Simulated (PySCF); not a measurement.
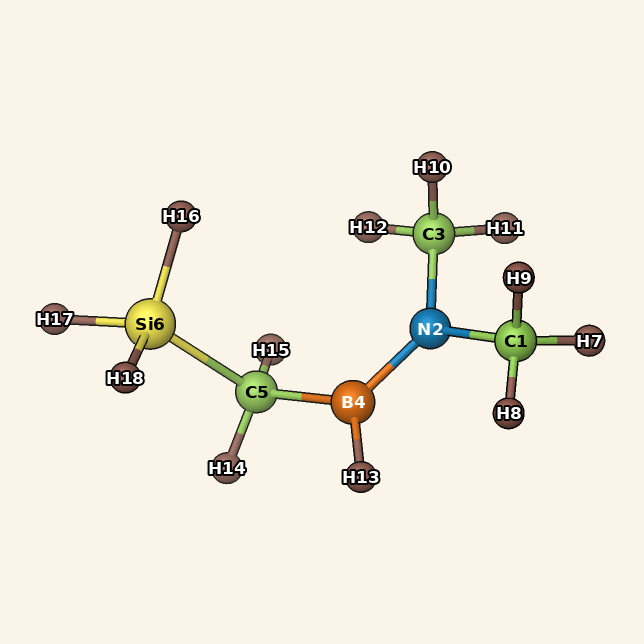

The geometry was computed by an optimisation with PBE0-D3(BJ)/def2-SVP. No frequency run is at hand to confirm it as a minimum. Properties computed with B3LYP/pcJ-1 indirect spin-spin coupling, non-relativistic, gas phase (PySCF 2.14.0). Isotopes: 11B, 13C, 1H, 15N, 29Si.

Give the spin–spin coupling constants of these pairs, with the number of bonds between them: B4/H13, Si6/H17, Si6/H16, C1/B4, N2/H12, N2/H13, B4/H15, Si6/H15, N2/H14, B4/H11.

| pair | bonds apart | J (Hz) |
| --- | --- | --- |
| B4, H13 | 1 | 136.3 |
| Si6, H17 | 1 | −209.1 |
| Si6, H16 | 1 | −204.6 |
| C1, B4 | 2 | 4.4 |
| N2, H12 | 2 | −0.8 |
| N2, H13 | 2 | −3.8 |
| B4, H15 | 2 | −6.0 |
| Si6, H15 | 2 | 10.2 |
| N2, H14 | 3 | −3.6 |
| B4, H11 | 3 | 2.4 |

Cost: the B3LYP/pcJ-1 indirect spin-spin coupling run behind this (18 atoms in its input) took 2.3 min on one thread of Arm Neoverse N1, with a peak memory of 1.3 GiB. The host was shared, so the time is rough.
